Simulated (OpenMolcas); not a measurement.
**HF/cc-pV5Z (RICD fitting, fitting threshold 0.01) run of PN (phosphorus nitride)**

What is the energy change on altering one bond length of PN (phosphorus nitride) at HF/cc-pV5Z (RICD fitting, fitting threshold 0.01)? 

Program for the calculation: OpenMolcas 26.06.

**1. The structure to begin with**

PN has 2 atoms, charge 0, and is taken as a singlet. As SMILES, `N#P`. Geometry: the measured bond length.

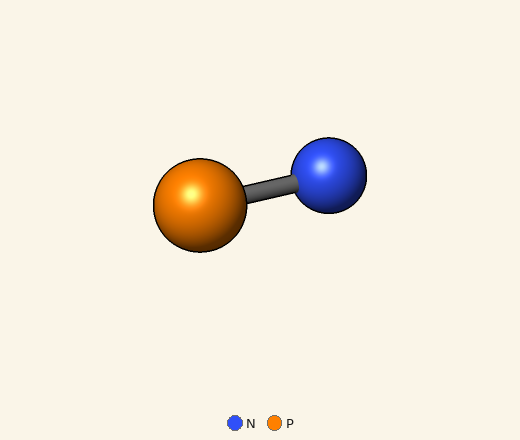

The structure, seen from a chosen angle (nitrogen blue, phosphorus orange).

**2. The energy at HF/cc-pV5Z (RICD fitting, fitting threshold 0.01)**

Input file geom.xyz:

```xyz
2

N      0.000000     0.000000     0.000000
P      0.000000     0.000000     1.490866
```

Input file job.input:

```
&GATEWAY
BasLib = $CurrDir
Coord = geom.xyz
Basis = cc-pV5Z
Group = NoSym
RICD
CDThreshold = 0.01
&SEWARD
&SCF
PrOrbitals = 0
```

The basis set cc-pV5Z is read from a file made from the Basis Set Exchange's data (not shown).

Started as:

```
$ export MOLCAS_MEM=1860
$ pymolcas job.input > job.log
```

The log of the run:

```text
--- Start Module: gateway ---
[...]
--- Stop Module: gateway /rc=_RC_ALL_IS_WELL_ ---
[...]
--- Start Module: seward ---
[...]
      Basis functions          186
[...]
--- Stop Module: seward /rc=_RC_ALL_IS_WELL_ ---
[...]
--- Start Module: scf ---
[...]
       Convergence after  12 Iterations
[...]
::    Total SCF energy                               -395.1870619019
[...]
      Total spin, S                                     0.0000000000
[...]
      Total electronic charge=   22.000000
      Total            charge=   -0.000000
[...]
      Dipole Moment (debye):
      Origin of the operator (angstrom)=    0.0000    0.0000    1.0267
                   X=  1.4445E-13               Y=  4.3384E-14               Z=  3.2668E+00           Total=  3.2668E+00
      Quadrupole Moment (debye*angstrom):
[...]
--- Stop Module: scf /rc=_RC_ALL_IS_WELL_ ---
[...]
```

Run time: 28 s. Hardware: 1 thread of Arm Neoverse V1, shared host; peak memory 0.35 GiB.

**3. The distorted shape, same level**

Input file geom.xyz:

```xyz
2

N      0.000000     0.000000    -0.745434
P      0.000000     0.000000     1.490866
```

Input file job.inp:

```
&gateway
 baslib=$CurrDir
 coord=geom.xyz
 basis=cc-pV5Z
 group=NoSym
 ricd
 cdthreshold=0.01

&seward

&scf
 prorbitals=0
```

The basis set cc-pV5Z is read from a file made from the Basis Set Exchange's data (not shown).

Started as:

```
$ export MOLCAS_MEM=1860
$ pymolcas job.inp > job.log
```

The log of the run:

```text
--- Start Module: gateway ---
[...]
--- Stop Module: gateway /rc=_RC_ALL_IS_WELL_ ---
[...]
--- Start Module: seward ---
[...]
      Basis functions          186
[...]
--- Stop Module: seward /rc=_RC_ALL_IS_WELL_ ---
[...]
--- Start Module: scf ---
[...]
       Convergence after  20 Iterations
[...]
::    Total SCF energy                               -394.8689286961
[...]
      Total spin, S                                     0.0000000000
[...]
      Total electronic charge=   22.000000
      Total            charge=   -0.000000
[...]
      Dipole Moment (debye):
      Origin of the operator (angstrom)=    0.0000    0.0000    0.7946
                   X=  4.2333E-13               Y=  3.4028E-14               Z=  2.9083E+00           Total=  2.9083E+00
      Quadrupole Moment (debye*angstrom):
[...]
--- Stop Module: scf /rc=_RC_ALL_IS_WELL_ ---
[...]
```

Run time: 32 s. Hardware: 1 thread of Arm Neoverse V1, shared host; peak memory 0.35 GiB.

**4. Summary of results**

At HF/cc-pV5Z (RICD fitting, fitting threshold 0.01):

| quantity | value |
| --- | --- |
| first shape: total energy | -395.18706 Eh |
| first shape: dipole moment | 3.27 D |
| first shape: HOMO energy | -12.06 eV |
| first shape: LUMO energy | 1.03 eV |
| first shape: HOMO–LUMO gap | 13.09 eV |
| distorted shape: total energy | -394.86893 Eh |
| distorted shape: dipole moment | 2.91 D |
| distorted shape: HOMO energy | -9.39 eV |
| distorted shape: LUMO energy | -1.65 eV |
| distorted shape: HOMO–LUMO gap | 7.75 eV |
| energy change with the N1–P2 bond stretched from 1.491 to 2.236 Å | 8.657 eV |

**Reading.** With the N1–P2 bond stretched from 1.491 to 2.236 Å the energy rises by 8.66 eV (200 kcal/mol). The first shape isn't relaxed at this level, so the change isn't measured from a minimum. A restricted reference can't describe the breaking bond well at this length.
